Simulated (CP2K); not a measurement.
**Inner-shell spectrum of phenolate**

Where do the core excitations of phenolate lie (O K edge), and which settings decide that?

Program: CP2K 2026.2. Level of theory: linear-response TDDFT with core-valence separation, all-electron GAPW. Results are calculated unless marked as measured.

### 1. Starting point

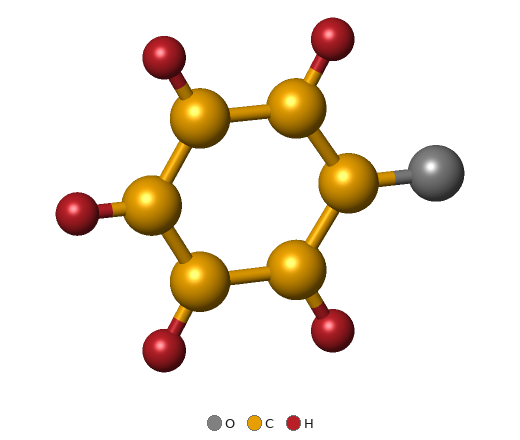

The starting structure, seen tilted (oxygen grey, carbon orange, hydrogen red).

Bond lengths: O1–C2 1.275 Å, C2–C3 1.408 Å, C3–C4 1.403 Å, C4–C5 1.388 Å, C5–C6 1.388 Å, C2–C7 1.407 Å, C6–C7 1.403 Å, C3–H8 1.089 Å, C4–H9 1.084 Å, C5–H10 1.083 Å, C6–H11 1.084 Å, C7–H12 1.089 Å. Angles: O1–C2–C3 122.8°, O1–C2–C7 122.8°, C3–C2–C7 114.5°, C2–C3–C4 123.3°, C2–C3–H8 118.0°, C4–C3–H8 118.7°, C3–C4–C5 120.0°, C3–C4–H9 119.4°, C5–C4–H9 120.7°, C4–C5–C6 119.0°, C4–C5–H10 120.5°, C6–C5–H10 120.5°, C5–C6–C7 120.0°, C5–C6–H11 120.6°.

### 2. Relaxing the start structure

The start structure is a rough guess, built from the bonding pattern.

Input file run.inp:

```
&GLOBAL
  PROJECT mol
  RUN_TYPE GEO_OPT
  PRINT_LEVEL LOW
  PREFERRED_DIAG_LIBRARY SCALAPACK
&END GLOBAL
&MOTION
  &GEO_OPT
    OPTIMIZER BFGS
    MAX_ITER 60
    MAX_FORCE 6.0E-4
    MAX_DR 6.0E-3
    RMS_DR 3.0E-3
  &END GEO_OPT
&END MOTION
&FORCE_EVAL
  &DFT
    BASIS_SET_FILE_NAME BASIS_MOLOPT_UZH
    POTENTIAL_FILE_NAME POTENTIAL_UZH
    CHARGE -1
    &MGRID
      CUTOFF 320
      REL_CUTOFF 40
    &END MGRID
    &POISSON
      PERIODIC NONE
      PSOLVER WAVELET
    &END POISSON
    &SCF
      EPS_SCF 1.0E-6
      MAX_SCF 60
    &END SCF
    &XC
      &XC_FUNCTIONAL PBE
      &END XC_FUNCTIONAL
    &END XC
  &END DFT
  &SUBSYS
    &CELL
      ABC 12 12 12
      PERIODIC NONE
    &END CELL
    &TOPOLOGY
      &CENTER_COORDINATES
      &END CENTER_COORDINATES
    &END TOPOLOGY
    &COORD
      O     2.538600    0.933700    0.186800
      C     1.344800    0.494600    0.098900
      C     0.312800    1.214600   -0.531700
      C    -1.004100    0.742000   -0.634500
      C    -1.341700   -0.493500   -0.098700
      C    -0.359800   -1.243600    0.534200
      C     0.950300   -0.750000    0.624600
      H     0.554500    2.186800   -0.959500
      H    -1.749500    1.349900   -1.134400
      H    -2.356100   -0.866500   -0.173400
      H    -0.593900   -2.211700    0.961900
      H     1.704100   -1.356100    1.125700
    &END COORD
    &KIND O
      BASIS_SET TZV2P-MOLOPT-PBE-GTH-q6
      POTENTIAL GTH-PBE-q6
    &END KIND
    &KIND C
      BASIS_SET TZV2P-MOLOPT-PBE-GTH-q4
      POTENTIAL GTH-PBE-q4
    &END KIND
    &KIND H
      BASIS_SET TZV2P-MOLOPT-PBE-GTH-q1
      POTENTIAL GTH-PBE-q1
    &END KIND
  &END SUBSYS
&END FORCE_EVAL
```

Run with:

```bash
> OMP_NUM_THREADS=2 cp2k.psmp -i run.inp -o run.out
```

Numbers of over 12 decimals in the logs are rounded to 6 here.

Output:

```text
 [... set-up and first SCF ...]
    16 DIIS/Diag.  0.67E-06    1.3     0.00000069       -53.1429661704 -3.08E-12
  *** SCF run converged in    16 steps ***
  Electronic density on regular grids:        -35.9999999896        0.0000000104
  Core density on regular grids:               34.9999999976       -0.0000000024
  Total charge density on r-space grids:       -0.9999999920
  Total charge density g-space grids:          -0.9999999920
  Overlap energy of the core charge distribution:               3.09881e-06
[...]
Total charge density on r-space grids:       -0.9999999679
  Total charge density g-space grids:          -0.9999999679
  Overlap energy of the core charge distribution:               2.42688e-06
  Self energy of the core charge distribution:               -128.563484
  Core Hamiltonian energy:                                     39.383215
  Hartree energy:                                              51.948113
  Exchange-correlation energy:                                -15.915079
  Total energy:                                               -53.147232
 ENERGY| Total FORCE_EVAL ( QS ) energy [hartree]            -53.147232
```

Elapsed: 3.7 min, on 2 threads of Arm Neoverse V1, shared host; peak memory 0.95 GiB; 6.1 min of CPU time.

The optimisation converged. Bond lengths (Å): O1–C2 1.282, C2–C3 1.451, C2–C7 1.451, C3–C4 1.392, C4–C5 1.408, C5–C6 1.408, C6–C7 1.393, C–H 1.091 to 1.096.

### 3. O K edge, PBEh(45%), aug-cc-pVDZ

One atom of each bonding pattern is excited: O1 (bonded to C).

Input file run.inp:

```
&GLOBAL
  PROJECT mol
  RUN_TYPE ENERGY
  PRINT_LEVEL LOW
  PREFERRED_DIAG_LIBRARY SCALAPACK
&END GLOBAL
&FORCE_EVAL
  &DFT
    BASIS_SET_FILE_NAME EMSL_BASIS_SETS
    POTENTIAL_FILE_NAME POTENTIAL
    AUTO_BASIS RI_XAS MEDIUM
    CHARGE -1
    &MGRID
      CUTOFF 300
      REL_CUTOFF 50
      NGRIDS 5
    &END MGRID
    &QS
      METHOD GAPW
    &END QS
    &POISSON
      PERIODIC NONE
      PSOLVER WAVELET
    &END POISSON
    &SCF
      SCF_GUESS ATOMIC
      EPS_SCF 1.0E-07
      MAX_SCF 60
    &END SCF
    &XC
      &XC_FUNCTIONAL
        &HYB_GGA_XC_PBEH
          _BETA 0.45
        &END HYB_GGA_XC_PBEH
      &END XC_FUNCTIONAL
      &HF
        FRACTION 0.45
        &MEMORY
          MAX_MEMORY 6000
        &END MEMORY
      &END HF
    &END XC
    &XAS_TDP
      &DONOR_STATES
        DEFINE_EXCITED BY_INDEX
        ATOM_LIST 1
        STATE_TYPES 1s
        N_SEARCH 7
        LOCALIZE
      &END DONOR_STATES
      TAMM_DANCOFF T
      N_EXCITED 30
      GRID O 150 200
      &KERNEL
        RI_REGION 3
        &XC_FUNCTIONAL
          &HYB_GGA_XC_PBEH
            _BETA 0.45
          &END HYB_GGA_XC_PBEH
        &END XC_FUNCTIONAL
        &EXACT_EXCHANGE
          FRACTION 0.45
        &END EXACT_EXCHANGE
      &END KERNEL
    &END XAS_TDP
    &LOCALIZE
    &END LOCALIZE
  &END DFT
  &SUBSYS
    &CELL
      ABC 13 13 13
      PERIODIC NONE
    &END CELL
    &TOPOLOGY
      &CENTER_COORDINATES
      &END CENTER_COORDINATES
    &END TOPOLOGY
    &COORD
      O     2.567462    0.939021    0.213675
      C     1.368360    0.496904    0.113582
      C     0.309197    1.237205   -0.545512
      C    -0.993171    0.755939   -0.646328
      C    -1.361260   -0.493522   -0.111453
      C    -0.363344   -1.248010    0.534650
      C     0.945734   -0.785100    0.647007
      H     0.577022    2.209820   -0.967109
      H    -1.748794    1.364803   -1.155671
      H    -2.385005   -0.863177   -0.192556
      H    -0.621648   -2.225529    0.957855
      H     1.705447   -1.388354    1.151859
    &END COORD
    &KIND O
      BASIS_SET aug-cc-pVDZ
      POTENTIAL ALL
    &END KIND
    &KIND C
      BASIS_SET aug-cc-pVDZ
      POTENTIAL ALL
    &END KIND
    &KIND H
      BASIS_SET aug-cc-pVDZ
      POTENTIAL ALL
    &END KIND
  &END SUBSYS
&END FORCE_EVAL
```

Output:

```text
[banner, memory and clock lines left out]
 [... set-up lines ...]
 [... banner ...]
 TOTAL NUMBERS AND MAXIMUM NUMBERS
  Total number of            - Atomic kinds:                                   3
                             - Atoms:                                         12
                             - Shell sets:                                    81
                             - Shells:                                        88
                             - Primitive Cartesian functions:                154
                             - Cartesian basis functions:                    220
                             - Spherical basis functions:                    206
  Maximum angular momentum of the orbital basis functions:                     2
 SCF PARAMETERS         Density guess:                                    ATOMIC
                        max_scf:                                              60
                        max_scf_history:                                       0
                        max_diis:                                              4
                        eps_scf:                                        1.00E-07
                        eps_scf_history:                                0.00E+00
                        eps_diis:                                       1.00E-01
                        eps_eigval:                                     1.00E-05
                        level_shift [a.u.]:                             0.000000
                        Mixing method:                           DIRECT_P_MIXING
                        No outer SCF
 Extrapolation method: initial_guess
 Number of electrons:                                                         50
 Number of occupied orbitals:                                                 25
 Number of molecular orbitals:                                                25
 Number of orbital functions:                                                206
 Number of independent orbital functions:                                    206
 SCF WAVEFUNCTION OPTIMIZATION
  Step     Update method      Time    Convergence         Total energy    Change
     1 P_Mix/Diag. 0.40E+00   20.1     3.39390564      -312.3650713117 -3.12E+02
     2 P_Mix/Diag. 0.40E+00    3.3     2.05494944      -309.7933462044  2.57E+00
     3 P_Mix/Diag. 0.40E+00    3.2     1.24235695      -308.4193841060  1.37E+00
     4 P_Mix/Diag. 0.40E+00    3.2     0.74764232      -307.6574721891  7.62E-01
     5 P_Mix/Diag. 0.40E+00    3.3     0.45229051      -307.2233948938  4.34E-01
     6 P_Mix/Diag. 0.40E+00    3.3     0.27530180      -306.9714924992  2.52E-01
     7 P_Mix/Diag. 0.40E+00    3.2     0.16700806      -306.8235284396  1.48E-01
     8 P_Mix/Diag. 0.40E+00    3.5     0.10091013      -306.7359379084  8.76E-02
     9 P_Mix/Diag. 0.40E+00    3.5     0.06068582      -306.6838306414  5.21E-02
    10 DIIS/Diag.  0.70E-03    3.4     0.03601584      -306.6527358865  3.11E-02
    11 DIIS/Diag.  0.28E-04    3.5     0.00021348      -306.6063608347  4.64E-02
    12 DIIS/Diag.  0.17E-04    3.3     0.00006640      -306.6063608441 -9.47E-09
    13 DIIS/Diag.  0.24E-04    3.3     0.00005154      -306.6063608444 -2.45E-10
    14 DIIS/Diag.  0.79E-05    3.4     0.00001232      -306.6063608449 -5.45E-10
    15 DIIS/Diag.  0.13E-05    3.6     0.00000268      -306.6063608450 -5.08E-11
    16 DIIS/Diag.  0.64E-06    3.5     0.00000058      -306.6063608450 -1.71E-12
    17 DIIS/Diag.  0.33E-06    3.2     0.00000030      -306.6063608450 -3.98E-13
    18 DIIS/Diag.  0.60E-07    3.2     0.00000006      -306.6063608450  2.84E-13
  *** SCF run converged in    18 steps ***
  Electronic density on regular grids:        -36.9749853956       13.0250146044
  Core density on regular grids:               49.0000000000       -0.0000000000
  Hard and soft densities (Lebedev):         -269.8972455050     -256.8722304378
  Total Rho_soft + Rho1_hard - Rho1_soft      -50.0000004628
  Total charge density (r-space):              -1.0000004628
  Total Rho_soft + Rho0_soft (g-space):        -1.0000005350
  Overlap energy of the core charge distribution:               9.45084e-06
  Self energy of the core charge distribution:               -254.638970
  Core Hamiltonian energy:                                    -48.139930
  Hartree energy:                                              95.567216
  Exchange-correlation energy:                                 -9.767604
  Hartree-Fock Exchange energy:                               -18.561754
  GAPW| Exc from hard and soft atomic rho1:                   -14.520929
  GAPW| local Eh = 1 center integrals:                        -56.544398
  Total energy:                                              -306.606361
  !===========================================================================!
  !                              XAS TDP                                      !
  !    Starting TDDFPT driven X-rays absorption spectroscopy calculations     !
  !===========================================================================!
  # Create and initialize the XAS_TDP environment
 LOCALIZE| The spread relative to a set of orbitals is computed
 LOCALIZE| Orbitals to be localized: Those with index between          1 and        7
 LOCALIZE| Spread defined by the Berry phase operator
 LOCALIZE| Optimal unitary transformation generated by Jacobi algorithm
  XAS_TDP| Reference calculation: Restricted Closed-Shell Kohn-Sham
  XAS_TDP| Tamm-Dancoff Approximation (TDA): On
  XAS_TDP| Transition Dipole Representation: VELOCITY
  XAS_TDP| EPS_PGF_XAS: 1.0E-05 (= EPS_PGF_ORB)
  XAS_TDP| EPS_FILTER: 1.0E-10
  XAS_TDP| Radial Grid(s) Info: Kind,  na,  nr
                                   O, 150, 200
  XAS_TDP| RI Region's Radius:  3.00 Ang
  XAS_TDP| XC Kernel Functional(s) used for the kernel:
 [... set-up lines ...]
  XAS_TDP| Exact Exchange Kernel: Yes
  EXACT_EXCHANGE| Scale: 0.450
  EXACT_EXCHANGE| Potential : Coulomb
  EXACT_EXCHANGE| EPS_SCREENING: 1.0E-08
  XAS_TDP| Overlap matrix occupation:  1.00
  # Localizing core orbitals for better identification
    Spread Functional     sum_in -w_i ln(|z_in|^2)    sum_in w_i(1-|z_in|^2)
                          sum_in w_i(1-|z_in|^2)/n
    Initial Spread (Berry) :                 0.6762121906        0.6754755065
                                             0.0964965009
    Localization by iterative Jacobi rotation
    Localization  for spin   1 converged in      2 iterations
    Spread Functional     sum_in -w_i ln(|z_in|^2)    sum_in w_i(1-|z_in|^2)
                          sum_in w_i(1-|z_in|^2)/n
    Total Spread (Berry) :                   0.6440306117        0.6433661893
                                             0.0919094556
  # Diagonalize localized MOs wrt the KS matrix in the subspace of each excited
    atom for better donor state identification.
  # Assign the relevant subset of the    7  lowest energy MOs to excited atoms
                    Associated    Associated        Distance to   MO spread (Ang^2)
  Spin  MO index    atom index     atom kind    MO center (Ang)   -w_i ln(|z_ij|^2)
     1         1             1             O          1.172E-04           1.498E-02
  # Integrating the xc kernel on the atomic grids ...
      Excited atom, natoms in RI_REGION:
                 1                    6
  # Computing the RI 3-center Coulomb integrals ...
  # Computing the RI 3-center Exchange integrals for batch    1(/   1) of 1 atoms of kind: O
  # Start of calculations for donor state of type 1s for atom   1 of kind O
    The following localized MO(s) have been associated with the donor state(s)
    based on the overlap with the components of a minimal STO basis:
                                             Spin   MO index     overlap(sum)
                                                1          1          0.99559
    The next best overlap for spin 1 is 0.00000 for MO with index    1
    Mulliken population analysis retricted to the associated MO(s) yields:
                                                  Spin  MO index     charge
                                                     1         1      0.996
    Calculations done:
    First singlet XAS excitation energy (eV):                527.607606
  !===========================================================================!
  !     End of TDDFPT driven X-rays absorption spectroscopy calculations      !
  !===========================================================================!
 ENERGY| Total FORCE_EVAL ( QS ) energy [hartree]           -306.606361
```

Wall time 82 s (2 threads); peak memory 2.1 GiB; 2.5 min of CPU time.

206 basis functions. The leading line of an atom is its first one with 35 % of the strongest within 2.5 eV of its lowest line over the strength cut. The first lines with a strength over 0.0015, states within 0.01 eV together:

```csv
atom,energy (eV),states,"strength, one atom"
O1 (bonded to C),527.61,1,0.0253
,530.59,1,0.0028
,530.60,1,0.0031
,530.99,1,0.0019
,533.06,1,0.0075
,533.61,1,0.0051
,534.11,1,0.0052
```

On this uncorrected scale the thresholds (GW2X ionisation energy less its shift, from the run below) lie at O1 525.9 eV; lines above them are discretised continuum.

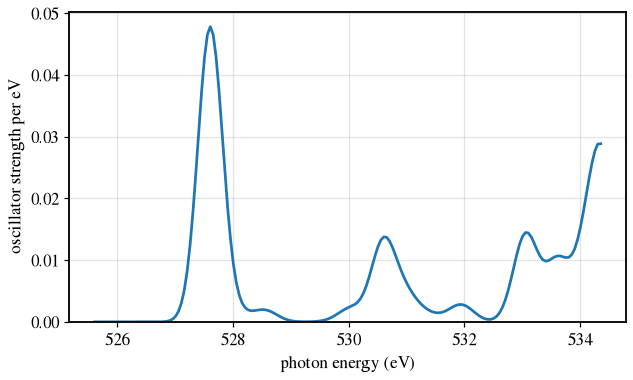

The O K spectrum of all atoms, Gaussian full width 0.5 eV.

### 4. GW2X correction, O K edge

Changed: GW2X switched on. The orbitals of the earlier run with this functional and basis are copied in, so most of the SCF is skipped.

Changes to run.inp since step 3:

```diff
@@ -25,3 +25,3 @@
     &SCF
-      SCF_GUESS ATOMIC
+      SCF_GUESS RESTART
       EPS_SCF 1.0E-07
@@ -64,2 +64,4 @@
       &END KERNEL
+      &GW2X
+      &END GW2X
     &END XAS_TDP
```

Output:

```text
 [... SCF ...]
 Total energy:                                              -306.606361
 [...]
  # Start of calculations for donor state of type 1s for atom   1 of kind O
    The following localized MO(s) have been associated with the donor state(s)
    based on the overlap with the components of a minimal STO basis:
                                             Spin   MO index     overlap(sum)
                                                1          1          0.99559
    The next best overlap for spin 1 is 0.00000 for MO with index    1
    Mulliken population analysis retricted to the associated MO(s) yields:
                                                  Spin  MO index     charge
                                                     1         1      0.996
    - GW2X correction for donor MO with spin  1 and MO index    1:
                             iteration                convergence (eV)
                                     1                       15.593836
                                     2                        6.569398
                                     3                        0.319245
                                     4                        0.000550
      Final GW2X shift for this donor MO (eV):   4.028301
    Calculations done:
    First singlet XAS excitation energy (eV):                531.635907
    Ionization potentials for XPS (GW2X):                    529.972391
  !===========================================================================!
  !     End of TDDFPT driven X-rays absorption spectroscopy calculations      !
  !===========================================================================!
 ENERGY| Total FORCE_EVAL ( QS ) energy [hartree]           -305.004416
```

Wall time 27 s (2 threads); peak memory 2.2 GiB.

The closing ENERGY line (-305.004 Ha) differs from the SCF total energy (-306.606 Ha); it is printed after the GW2X step and isn't used here.

Against PBEh(45%) in aug-cc-pVDZ, the leading line moves by +4.03 eV, to 531.64 eV.

```csv
atom,GW2X shift (eV),core ionisation energy (eV),leading line (eV),term value (eV)
O1,4.03,529.97,531.64,-1.67
```

### 5. Another functional, O K edge

Changed: functional from PBEh(45%) to PBE0.

Changes to run.inp since step 3:

```diff
@@ -32,3 +32,2 @@
         &HYB_GGA_XC_PBEH
-          _BETA 0.45
         &END HYB_GGA_XC_PBEH
@@ -36,3 +35,3 @@
       &HF
-        FRACTION 0.45
+        FRACTION 0.25
         &MEMORY
@@ -57,3 +56,2 @@
           &HYB_GGA_XC_PBEH
-            _BETA 0.45
           &END HYB_GGA_XC_PBEH
@@ -61,3 +59,3 @@
         &EXACT_EXCHANGE
-          FRACTION 0.45
+          FRACTION 0.25
         &END EXACT_EXCHANGE
```

Output:

```text
 [... SCF ...]
 Total energy:                                              -306.588137
 [...]
  # Start of calculations for donor state of type 1s for atom   1 of kind O
    The following localized MO(s) have been associated with the donor state(s)
    based on the overlap with the components of a minimal STO basis:
                                             Spin   MO index     overlap(sum)
                                                1          1          0.99477
    The next best overlap for spin 1 is 0.00000 for MO with index    1
    Mulliken population analysis retricted to the associated MO(s) yields:
                                                  Spin  MO index     charge
                                                     1         1      0.995
    Calculations done:
    First singlet XAS excitation energy (eV):                518.454882
  !===========================================================================!
  !     End of TDDFPT driven X-rays absorption spectroscopy calculations      !
  !===========================================================================!
 ENERGY| Total FORCE_EVAL ( QS ) energy [hartree]           -306.588137
```

It took 84 s on 2 threads; peak memory 2.1 GiB; 2.6 min of CPU time.

Against PBEh(45%) in aug-cc-pVDZ, the leading line moves by -8.41 eV, to 519.20 eV; the strength of O1's goes from 0.0253 to 0.0181. The next line of O1 over the strength cut lies 2.10 eV higher, against 2.98.

[end of part 1 of 2]

[Banner, clock and machine lines of the logs are left out without a mark of their own.]

[Logs are printed without paths, hosts, clocks, repeated set-up lines and the standing remarks that a program may print on its own settings, such as how far it seeks lower states.]

[Hosts, paths, dates, database ids (printed as entryN), source tags and the programs' standing remarks are cut or masked in the printed files.]
